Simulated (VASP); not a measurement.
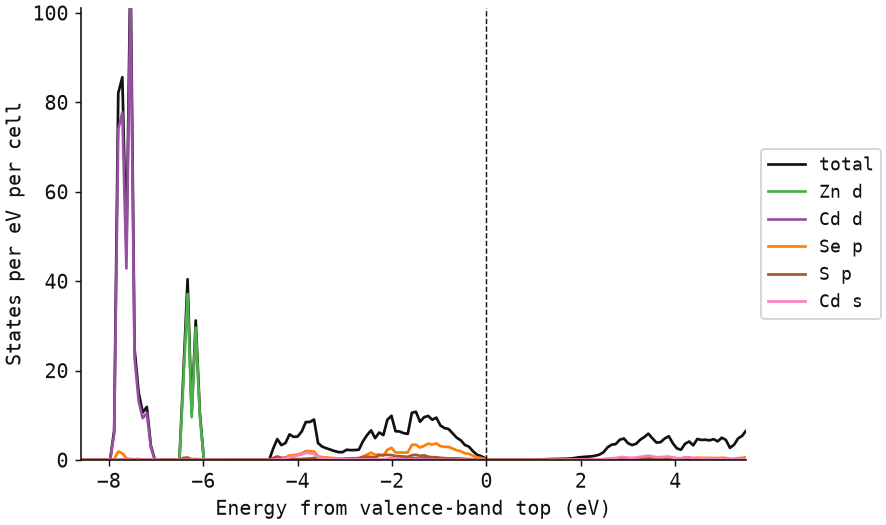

Density of states. Energies are counted from the top of the valence band. The partial curves are projected inside the PAW spheres; the rest of the total lies in parts that aren't drawn and between the spheres.

System: ZnCd₃Se₃S, space group P3m1 (No. 156), 8 atoms in the cell; a = 4.246 Å, c = 14.043 Å (hexagonal axes).

Level of theory: PBE, VASP PAW PBE potentials, release 64 (Zn, Cd, Se, S), no spin polarisation, no spin-orbit coupling, 8×8×2 k mesh in the self-consistent step, 520 eV cutoff; code VASP 6.6.1.

Metal or insulator, going by the density of states?

Answer. There is a gap; over the k points computed it is 0.49 eV.

Which states form the top of the valence band?

Answer. By projected weight, the top eV of the valence band is Se p (71 %).

The density of states was taken on a 12×12×3 mesh with the tetrahedron method. Spin-orbit coupling is left out, which matters for Se. LDA, GGA and most meta-GGA functionals understate gaps. The cell was built by a generator and needn't be a form met in nature.

Run time: the VASP run behind this (8 atoms in its input) took 2.4 min of wall time on 2 MPI ranks of Intel Xeon Platinum 8559C (Emerald Rapids). Launch command: `mpirun -np 2 vasp_std > vasp.out`. The host was shared, so the time is rough.
